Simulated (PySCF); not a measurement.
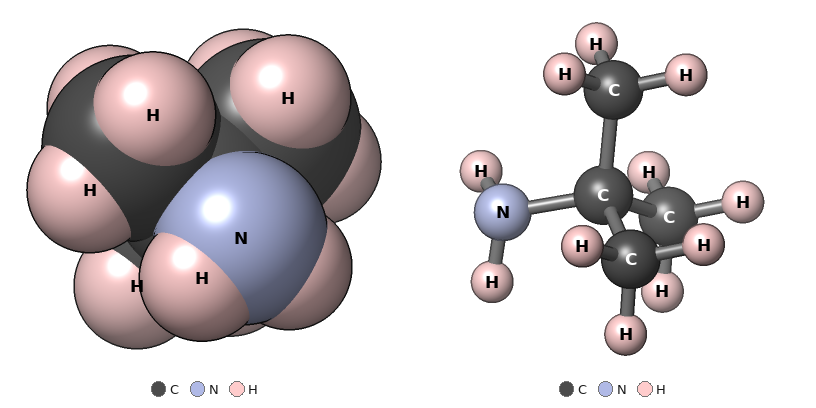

The same structure drawn twice, from different directions.

The computed structure is the end point of a GFN2-xTB optimisation. No frequency run is at hand to confirm it as a minimum.

What is the molecular formula?

Answer. C₄H₁₁N, 16 atoms: 4 carbon, 11 hydrogen and 1 nitrogen.

Count the bonded pairs by element.

Answer. 9 C–H, 3 C–C, 2 N–H, 1 C–N.

Write the SMILES.

Answer. CC(C)(C)N

More results for the same structure follow; atom numbers are the same in all pictures, views and colours differ.

## Shape

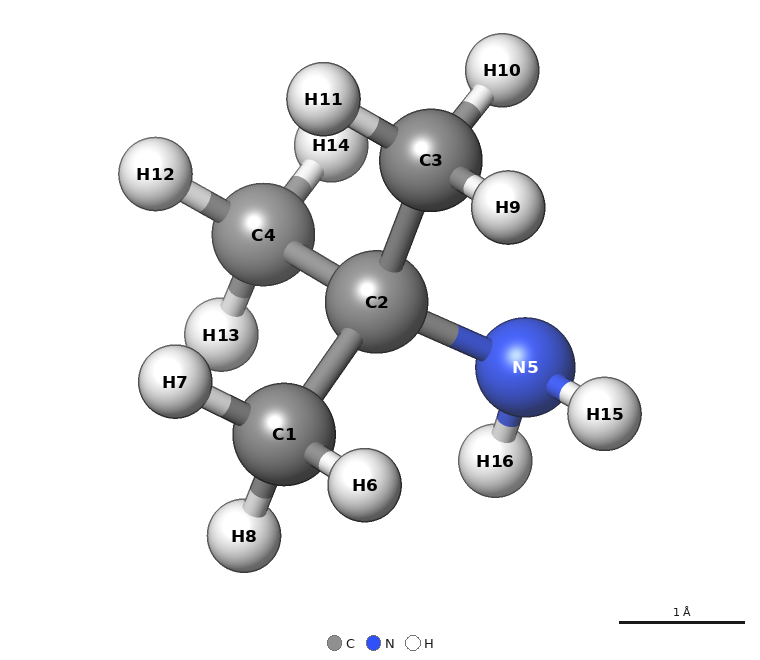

Numbered structure. No frequency run is at hand to confirm it as a minimum.

Give the bond lengths.

```tsv
bond	length (Å)	order
C1–C2	1.538	single
C1–H6	1.089	single
C1–H7	1.087	single
C1–H8	1.089	single
C2–C3	1.530	single
C2–C4	1.530	single
C2–N5	1.460	single
C3–H9	1.088	single
C3–H10	1.086	single
C3–H11	1.087	single
C4–H12	1.086	single
C4–H13	1.088	single
C4–H14	1.086	single
N5–H15	1.015	single
N5–H16	1.015	single
```

## Electronic properties

No frequency run is at hand to confirm it as a minimum. Properties computed with PBE0/pcSseg-1, gas phase (PySCF 2.14.0).

Give the HOMO energy (Kohn–Sham orbital) at this level.

Answer. −6.69 eV.

Estimate the dipole moment.

Answer. 1.20 D.

Estimate the HOMO–LUMO gap.

Answer. 7.90 eV.

## Charges

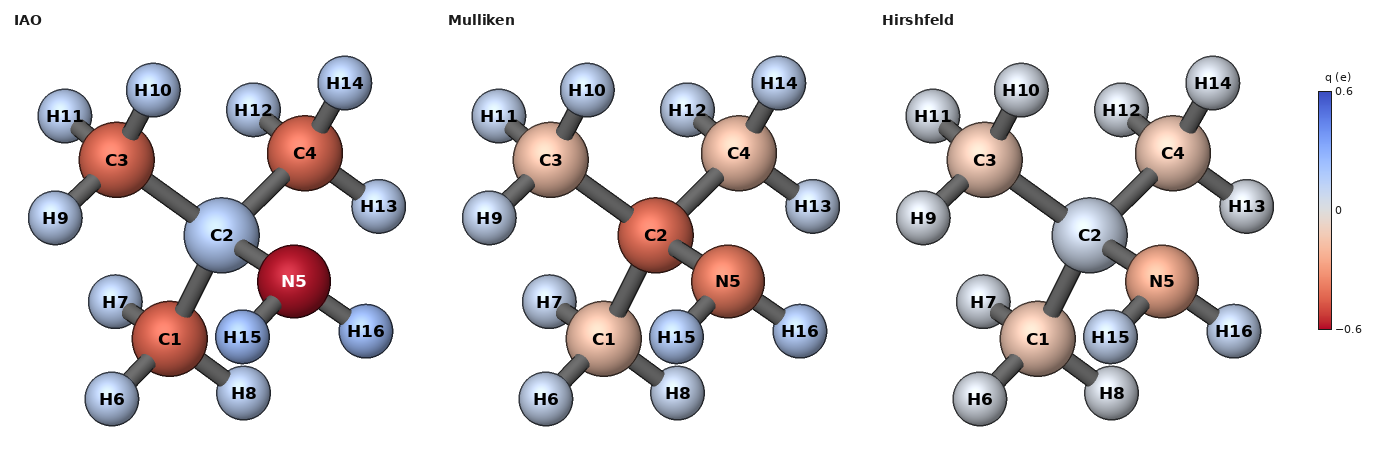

Atomic charges of one calculation by 3 schemes, on one colour scale. No frequency run is at hand to confirm it as a minimum. Method: PBE0/pcSseg-1 (PySCF 2.14.0).

Which scheme gives the most polar picture (largest mean size of the charges)?

Answer. The IAO charges are the largest in size here, and the Hirshfeld charges the smallest.

On which atom do the schemes disagree most?

Answer. On C2 (from −0.42 to 0.16 e).

List the charges (e), one line for each set of equivalent atoms. Atoms whose distances differ by more than 0.02 Å in this geometry are listed apart.

| atom | IAO | Mulliken | Hirshfeld |
| --- | --- | --- | --- |
| C1 | −0.43 | −0.15 | −0.13 |
| C2 | 0.16 | −0.42 | 0.07 |
| C3, C4 | −0.42 | −0.16 | −0.12 |
| N5 | −0.58 | −0.38 | −0.23 |
| H6 | 0.13 | 0.10 | 0.03 |
| H7 | 0.13 | 0.10 | 0.04 |
| H8 | 0.13 | 0.10 | 0.03 |
| H9 | 0.13 | 0.10 | 0.04 |
| H10, H14 | 0.15 | 0.12 | 0.04 |
| H11 | 0.14 | 0.10 | 0.04 |
| H12 | 0.14 | 0.10 | 0.04 |
| H13 | 0.13 | 0.10 | 0.04 |
| H15 | 0.23 | 0.16 | 0.10 |
| H16 | 0.23 | 0.16 | 0.10 |

## NMR shielding

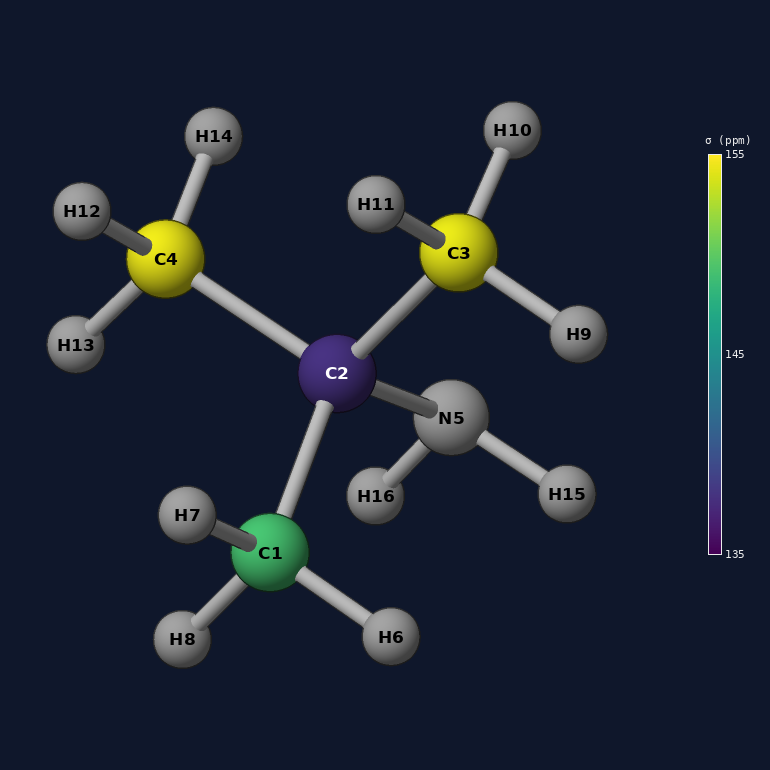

Atoms are coloured by their isotropic NMR shieldings (C only, the others grey). No frequency run is at hand to confirm it as a minimum. Properties computed with GIAO PBE0/pcSseg-1 NMR shielding, non-relativistic, gas phase (PySCF 2.14.0).

Which C atom is the most shielded (lowest chemical shift)?

Answer. C3, C4 (154.2 to 154.3 ppm).

Which C atom is the least shielded (highest chemical shift)?

Answer. C2 (137.9 ppm).

How wide is the range of C shifts?

Answer. 16.4 ppm.

List the isotropic NMR shieldings of the C atoms.

| atom | σ (ppm) |
| --- | --- |
| C1 | 149.1 |
| C2 | 137.9 |
| C3 | 154.2 |
| C4 | 154.3 |

Mulliken values depend strongly on the basis set and can even reverse the polarity of a bond.

The PBE0/pcSseg-1 NMR shielding run behind this (16 atoms in its input) took 9.5 s on one thread (processor not recorded).
